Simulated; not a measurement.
# A look at 50SiO₂–43CaO–7P₂O₅ (mol %) glass

A 50SiO₂–43CaO–7P₂O₅ (mol %) glass at 2.74 g/cm³. The cell comes from a melt at 4000 K, run with the pair potential of Pedone and co-workers (2006) and cooled to 300 K at 30 K/ps. After that the atoms were relaxed with PBE in the fixed cell. The frame is the periodic cell; solids at its faces reach over the edge.

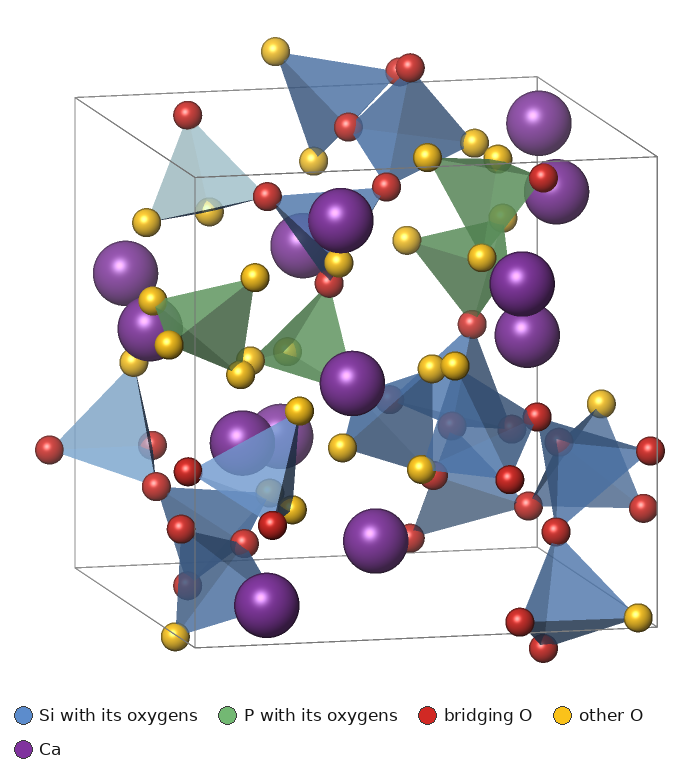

Each solid has a Si or P atom inside and that atom's oxygens at its corners. 23 of the 53 oxygens (red) bridge: they belong to two or more such atoms. The other 30 (yellow) don't. Neighbouring polyhedra share one corner each, never an edge. From a yellow oxygen the nearest Ca is 2.3 Å away on average, from a red one 3.2 Å: Ca sits where the network is cut.

Unless a measurement is named, the values are calculated.

The run (relaxation of atoms, PBE, Ca13Si15P4O53, 85 atoms, k-mesh 1×1×1, cutoff 420 eV) took 3.2 min on 4 threads of Arm Neoverse V2, shared host.
